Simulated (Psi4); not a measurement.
# SnCl4 (tin tetrachloride): revPBE/def2-SVP (core potential)

What is the energy change on altering one bond length of SnCl4 (tin tetrachloride) at revPBE/def2-SVP (core potential)? 

The calculation is run with Psi4 1.11.

22 further runs of the same task are left out: 19 that didn't finish, 3 set aside as unsound or not needed.

## 1. The system as given

SnCl4 has 5 atoms, charge 0, and is taken as a singlet. As SMILES, `[Cl][Sn]([Cl])([Cl])[Cl]`. Geometry: relaxed at PBE0-D4/def2-TZVP.

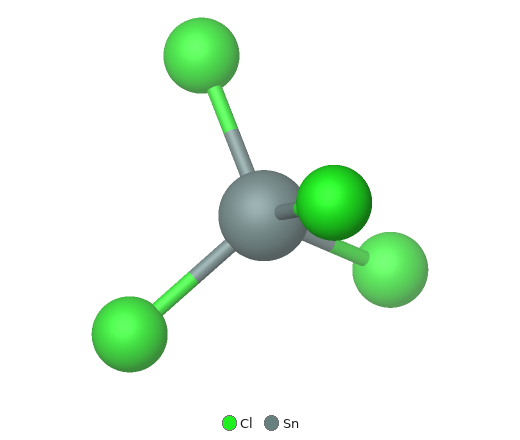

Viewed from a chosen angle; chlorine green, tin teal.

## 2. Energy and gradient at revPBE/def2-SVP (core potential)

Input file job.in:

```
memory 2200 MB

molecule geom {
  Cl    -1.096620    -0.161700     2.000940
  Sn    -0.000010     0.000000    -0.000030
  Cl     1.898840    -1.273760     0.066050
  Cl    -1.361990    -0.748170    -1.678550
  Cl     0.559780     2.183620    -0.388420
  units angstrom
  symmetry c1
  no_reorient
  no_com
}

set globals {
  basis                def2-SVP
  reference            rks
  puream               true
  e_convergence        1e-09
  d_convergence        1e-08
  scf_type             pk
  dft_radial_points    99
  dft_spherical_points 590
}

e, wfn = gradient('revpbe', return_wfn=True)
oeprop(wfn, 'DIPOLE', 'LOWDIN_CHARGES', 'MULLIKEN_CHARGES')
```

On the command line:

```bash
$ psi4 job.in job.out -n 1
```

job.out:

```text
[...]
    !!!  WARNING: ECP capability is in beta. Please check occupations closely.  !!!
[...]
  Running in c1 symmetry.
[...]
  Nuclear repulsion =  591.733398551291771
[...]
  Multiplicity = 1
[...]
  Nalpha       = 45
  Nbeta        = 45
[...]
    Number of basis functions: 98
[...]
   @RKS iter   1: -2054.29198885268897   -8.86242e-01   4.48476e-03 DIIS/ADIIS
[...]
   @RKS iter  10: -2054.38667283910263   -8.64020e-12   1.79270e-09 DIIS
[...]
    Orbital Energies [Eh]
    ---------------------
    Doubly Occupied:
       1A   -100.677938     2A   -100.677866     3A   -100.677861
       4A   -100.677857     5A     -9.201107     6A     -9.201055
       7A     -9.201050     8A     -9.201046     9A     -7.024900
      10A     -7.024886    11A     -7.024882    12A     -7.024875
      13A     -7.015886    14A     -7.015884    15A     -7.015880
      16A     -7.015865    17A     -7.015863    18A     -7.015860
      19A     -7.015857    20A     -7.015855    21A     -4.991053
      22A     -3.371857    23A     -3.371857    24A     -3.371857
      25A     -1.039174    26A     -1.039173    27A     -1.039172
      28A     -1.032414    29A     -1.032414    30A     -0.786296
      31A     -0.752993    32A     -0.752985    33A     -0.752981
      34A     -0.494159    35A     -0.378668    36A     -0.378663
[...]
  @RKS Final Energy: -2054.38667283910263
   => Energetics <=
    Nuclear Repulsion Energy =            591.7333985512917707
    One-Electron Energy =               -4097.1096828229656239
    Two-Electron Energy =                1581.8622900019886401
    DFT Exchange-Correlation Energy =    -130.8726785694176158
    Empirical Dispersion Energy =           0.0000000000000000
    VV10 Nonlocal Energy =                  0.0000000000000000
    Total Energy =                      -2054.3866728391026300
[...]
  -Total Gradient:
     Atom            X                  Y                   Z
    ------   -----------------  -----------------  -----------------
       1        0.010245457077     0.001511242727    -0.018702903164
       2       -0.000007996644     0.000002980374    -0.000029689424
       3       -0.017756015385     0.011899822162    -0.000606761101
       4        0.012749612156     0.007006034769     0.015704410760
       5       -0.005224682199    -0.020422424811     0.003635030342
[...]
 Multipole Moments:
 ------------------------------------------------------------------------------------
     Multipole            Electronic (a.u.)      Nuclear  (a.u.)        Total (a.u.)
 ------------------------------------------------------------------------------------
 L = 1.  Multiply by 2.5417464519 to convert [e a0] to [Debye]
 Dipole X            :          0.0000495           -0.0000945           -0.0000450
 Dipole Y            :          0.0003251           -0.0003213            0.0000038
 Dipole Z            :          0.0004409           -0.0006047           -0.0001638
 Magnitude           :                                                    0.0001699
[...]
  Mulliken Charges: (a.u.)
   Center  Symbol    Alpha    Beta     Spin     Total
       1    CL     8.59563  8.59563  0.00000 -0.19125
       2    SN    10.61753 10.61753  0.00000  0.76494
       3    CL     8.59562  8.59562  0.00000 -0.19124
       4    CL     8.59561  8.59561  0.00000 -0.19121
       5    CL     8.59562  8.59562  0.00000 -0.19123
   Total alpha = 45.00000, Total beta = 45.00000, Total charge =  0.00000
  Lowdin Charges: (a.u.)
   Center  Symbol    Alpha    Beta     Spin     Total
       1    CL     8.50321  8.50321  0.00000 -0.00643
[...]
```

Wall time 15 s (1 thread of Intel Xeon 6975P-C (Granite Rapids), shared host); peak memory 0.87 GiB.

## 3. The distorted shape, same level

Input file input.dat:

```
memory 2200 MB

molecule mol {
  0 1
  Cl
  Sn 1 R2
  Cl 2 R3 1 A3
  Cl 2 R4 3 A4 1 D4
  Cl 2 R5 3 A5 1 D5

  R2 = 2.287484
  R3 = 2.287458
  A3 = 109.47044
  R4 = 3.4311
  A4 = 109.47142
  D4 = -119.99967
  R5 = 2.287446
  A5 = 109.47088
  D5 = 119.99866
  symmetry c1
}

set reference rks
set puream true
set e_convergence 1e-09
set d_convergence 1e-08
set scf_type pk
set dft_radial_points 99
set dft_spherical_points 590

gradient('revpbe/def2-SVP')
print_variables()
```

On the command line:

```bash
$ psi4 -n 1 input.dat output.dat
```

output.dat:

```text
[...]
    !!!  WARNING: ECP capability is in beta. Please check occupations closely.  !!!
[...]
  Running in c1 symmetry.
[...]
  Nuclear repulsion =  537.359427457392485
[...]
  Multiplicity = 1
[...]
  Nalpha       = 45
  Nbeta        = 45
[...]
    Number of basis functions: 98
[...]
   @RKS iter   1: -2054.21178576351622   -1.09331e+00   4.39236e-03 DIIS/ADIIS
[...]
   @RKS iter  15: -2054.30917579475954   -4.45652e-11   5.57386e-09 DIIS
[...]
    Orbital Energies [Eh]
    ---------------------
    Doubly Occupied:
       1A   -100.699975     2A   -100.699915     3A   -100.699912
       4A   -100.621493     5A     -9.223083     6A     -9.223040
       7A     -9.223037     8A     -9.140340     9A     -7.046997
      10A     -7.046987    11A     -7.046983    12A     -7.038094
      13A     -7.038079    14A     -7.038075    15A     -7.037591
      16A     -7.037586    17A     -7.037579    18A     -6.967285
      19A     -6.954434    20A     -6.954434    21A     -5.007654
      22A     -3.388868    23A     -3.387802    24A     -3.387802
      25A     -1.054849    26A     -1.054848    27A     -1.049478
      28A     -1.047838    29A     -1.047838    30A     -0.798046
      31A     -0.772982    32A     -0.772978    33A     -0.673239
      34A     -0.505167    35A     -0.393976    36A     -0.393973
[...]
  @RKS Final Energy: -2054.30917579475954
   => Energetics <=
    Nuclear Repulsion Energy =            537.3594274573924849
    One-Electron Energy =               -3988.1209282190584418
    Two-Electron Energy =                1527.2170459978074177
    DFT Exchange-Correlation Energy =    -130.7647210309008585
    Empirical Dispersion Energy =           0.0000000000000000
    VV10 Nonlocal Energy =                  0.0000000000000000
    Total Energy =                      -2054.3091757947595397
[...]
 Multipole Moments:
 ------------------------------------------------------------------------------------
     Multipole            Electronic (a.u.)      Nuclear  (a.u.)        Total (a.u.)
 ------------------------------------------------------------------------------------
 L = 1.  Multiply by 2.5417464519 to convert [e a0] to [Debye]
 Dipole X            :         -9.7206342            8.6199496           -1.1006846
 Dipole Y            :         -5.6116584            4.9762173           -0.6354411
 Dipole Z            :         -3.9676892            3.5184079           -0.4492812
 Magnitude           :                                                    1.3480155
[...]
  -Total Gradient:
     Atom            X                  Y                   Z
    ------   -----------------  -----------------  -----------------
       1       -0.001774681069    -0.001014454957     0.022067247154
       2       -0.042372297521    -0.024449669448    -0.017289646105
       3       -0.001764546839     0.020461575939    -0.008312315653
       4        0.029055539224     0.016774744373     0.011861759375
       5        0.016861096241    -0.011765704109    -0.008305353099
[...]
```

Run time: 16 s. Hardware: 1 thread of Intel Xeon 6975P-C (Granite Rapids), shared host; peak memory 0.83 GiB.

## 4. Outcome

At revPBE/def2-SVP (core potential):

```
                                                           quantity           value
                                          first shape: total energy  -2054.38667 Eh
                                         first shape: dipole moment          0.00 D
                                           first shape: HOMO energy        -8.07 eV
                                           first shape: LUMO energy        -3.85 eV
                                         first shape: HOMO–LUMO gap         4.23 eV
                              first shape: largest force on an atom      1.101 eV/Å
                                      distorted shape: total energy  -2054.30918 Eh
                                     distorted shape: dipole moment          3.43 D
                                       distorted shape: HOMO energy        -6.37 eV
                                       distorted shape: LUMO energy        -5.94 eV
                                     distorted shape: HOMO–LUMO gap         0.43 eV
                          distorted shape: largest force on an atom      2.668 eV/Å
energy change with the Sn2–Cl4 bond stretched from 2.287 to 3.431 Å        2.109 eV
```

What this shows: With the Sn2–Cl4 bond stretched from 2.287 to 3.431 Å the energy rises by 2.11 eV (203 kJ/mol). The first shape isn't relaxed at this level, so the change isn't measured from a minimum. A restricted reference can't describe the breaking bond well at this length. The largest force (first shape) is 1.10 eV/Å: the shape isn't a stationary point for this species at this level.
